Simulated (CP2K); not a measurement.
# Li2 (SMILES [Li][Li]) at GFN2-xTB

Aim: the vertical ionisation energy of Li2 at GFN2-xTB, from 2 runs. 

The results are computed with CP2K 2026.2.

## 1. The structure to begin with

The species is Li2 (2 atoms), meant as a singlet with charge 0. As SMILES, `[Li][Li]`. Geometry: the measured bond length.

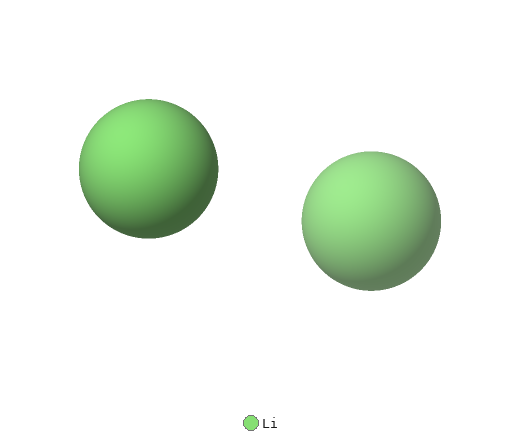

Viewed from a chosen angle; lithium green.

## 2. The energy at GFN2-xTB

Input file molecule.inp:

```
&GLOBAL
  PROJECT molecule
  RUN_TYPE ENERGY
  PRINT_LEVEL MEDIUM
&END GLOBAL
&FORCE_EVAL
  METHOD QS
  &DFT
    CHARGE 0
    MULTIPLICITY 1
    &QS
      METHOD XTB
      EPS_DEFAULT 1.0E-10
      &XTB
        GFN_TYPE TBLITE
        &TBLITE
          METHOD GFN2
        &END TBLITE
        CHECK_ATOMIC_CHARGES F
      &END XTB
    &END QS
    &POISSON
      PERIODIC NONE
      POISSON_SOLVER ANALYTIC
    &END POISSON
    &SCF
      SCF_GUESS ATOMIC
      EPS_SCF 1.0E-06
      MAX_SCF 150
      ADDED_MOS 8
      &DIAGONALIZATION
        ALGORITHM STANDARD
      &END DIAGONALIZATION
      &MIXING
        METHOD DIRECT_P_MIXING
        ALPHA 0.4
      &END MIXING
    &END SCF
    &PRINT
      &MOMENTS
        PERIODIC F
        REFERENCE COM
        MAX_MOMENT 1
      &END MOMENTS
      &MO ON
        ENERGIES T
        OCCUPATION_NUMBERS T
        NDIGITS 6
        &EACH
          QS_SCF 0
        &END EACH
        ADD_LAST NUMERIC
      &END MO
      &HIRSHFELD OFF
      &END HIRSHFELD
    &END PRINT
  &END DFT
  &SUBSYS
    &CELL
      ABC [angstrom] 10 10 12.7
      PERIODIC NONE
    &END CELL
    &COORD
      SCALED T
      Li   0.50000000   0.50000000   0.39476772
      Li   0.50000000   0.50000000   0.60523228
    &END COORD
  &END SUBSYS
&END FORCE_EVAL
```

The run is started by

```bash
$ OMP_NUM_THREADS=1 cp2k.psmp -i molecule.inp > molecule.out 2>&1
```

Standard output:

```text
CP2K| version string:                                       CP2K version 2026.2
[...]
 GLOBAL| Method name                                                        CP2K
[...]
 GLOBAL| Run type                                                         ENERGY
[...]
                             - Atoms:                                          2
[...]
                             - Spherical basis functions:                      8
[...]
 Number of electrons:                                                          2
[...]
  *** SCF run converged in     6 steps ***
[...]
  Fermi energy:                                                -0.17519681741513
[...]
 TB_DIPOLE| Moment [Debye]          0.00000000       0.00000000      -0.00000000
 TB_DIPOLE| Derivative [a.u.]       0.00000000       0.00000000       0.00000000
[...]
 ENERGY| Total FORCE_EVAL ( QS ) energy [hartree]             -0.487657752001231
[...]
```

It took 0.84 s on 1 thread of Intel Xeon 6975P-C (Granite Rapids), shared host; peak memory 0.19 GiB.

## 3. The doublet cation

Input file run.inp:

```
&GLOBAL
  PROJECT run
  RUN_TYPE ENERGY
  PRINT_LEVEL MEDIUM
&END GLOBAL

&FORCE_EVAL
  METHOD QS
  &DFT
    CHARGE 1
    MULTIPLICITY 2
    UNRESTRICTED_KOHN_SHAM T
    ! Quickstep
    &QS
      METHOD XTB
      EPS_DEFAULT 1.0E-10
      &XTB
        GFN_TYPE TBLITE
        &TBLITE
          METHOD GFN2
        &END TBLITE
        CHECK_ATOMIC_CHARGES F
      &END XTB
    &END QS
    ! no periodic images
    &POISSON
      PERIODIC NONE
      POISSON_SOLVER ANALYTIC
    &END POISSON
    ! SCF settings
    &SCF
      SCF_GUESS ATOMIC
      EPS_SCF 1.0E-06
      MAX_SCF 150
      ADDED_MOS 8
      &DIAGONALIZATION
        ALGORITHM STANDARD
      &END DIAGONALIZATION
      &MIXING
        METHOD DIRECT_P_MIXING
        ALPHA 0.4
      &END MIXING
      &SMEAR ON
        METHOD FERMI_DIRAC
        ELECTRONIC_TEMPERATURE [K] 300
      &END SMEAR
    &END SCF
    &PRINT
      &MOMENTS
        PERIODIC F
        REFERENCE COM
        MAX_MOMENT 1
      &END MOMENTS
      &MO ON
        ENERGIES T
        OCCUPATION_NUMBERS T
        NDIGITS 6
        &EACH
          QS_SCF 0
        &END EACH
        ADD_LAST NUMERIC
      &END MO
      &HIRSHFELD OFF
      &END HIRSHFELD
    &END PRINT
  &END DFT
  &SUBSYS
    ! box in angstrom
    &CELL
      ABC [angstrom] 10 10 12.7
      PERIODIC NONE
    &END CELL
    &COORD
      SCALED T
      Li   0.50000000   0.50000000   0.39476772
      Li   0.50000000   0.50000000   0.60523228
    &END COORD
  &END SUBSYS
&END FORCE_EVAL
```

The run is started by

```bash
$ OMP_NUM_THREADS=1 cp2k.psmp -i run.inp > run.out 2>&1
```

Standard output:

```text
CP2K| version string:                                       CP2K version 2026.2
[...]
 GLOBAL| Method name                                                        CP2K
[...]
 GLOBAL| Run type                                                         ENERGY
[...]
                             - Atoms:                                          2
[...]
                             - Spherical basis functions:                      8
[...]
 Number of electrons:                                                          1
[...]
 *** WARNING in qs_mo_occupation.F:155 :: Fermi-Dirac smearing includes ***
 *** the first MO                                                       ***
[...]
 *** WARNING in qs_mo_occupation.F:155 :: Fermi-Dirac smearing includes ***
 *** the first MO                                                       ***
[...]
 *** WARNING in qs_mo_occupation.F:155 :: Fermi-Dirac smearing includes ***
 *** the first MO                                                       ***
[...]
 *** WARNING in qs_mo_occupation.F:155 :: Fermi-Dirac smearing includes ***
 *** the first MO                                                       ***
[...]
  *** SCF run converged in     4 steps ***
[...]
  Fermi energy:                                                -0.47967208552617
[...]
 TB_DIPOLE| Moment [Debye]          0.00000000       0.00000000       0.00000000
 TB_DIPOLE| Derivative [a.u.]       0.00000000       0.00000000       0.00000000
[...]
 ENERGY| Total FORCE_EVAL ( QS ) energy [hartree]             -0.134979801963250
[...]
```

Wall time 0.84 s (1 thread of Intel Xeon 6975P-C (Granite Rapids), shared host); peak memory 0.19 GiB.

## 4. What came out

At GFN2-xTB:

| quantity | value |
| --- | --- |
| singlet Li2: total energy | -0.48766 Eh |
| singlet Li2: dipole moment (from atomic charges alone) | 0.00 D |
| singlet Li2: HOMO energy | -6.52 eV |
| singlet Li2: LUMO energy | -3.80 eV |
| singlet Li2: HOMO–LUMO gap | 2.72 eV |
| doublet cation: total energy | -0.13498 Eh |
| doublet cation: HOMO energy (highest over α and β) | -13.28 eV |
| doublet cation: LUMO energy (lowest over α and β) | -12.82 eV |
| vertical ionisation energy (to the doublet cation) | 9.597 eV |

**Reading.** The vertical ionisation energy comes to 9.60 eV (926 kJ/mol). xTB total energies overstate such differences by several eV unless an empirical shift is taken off; none is applied here.
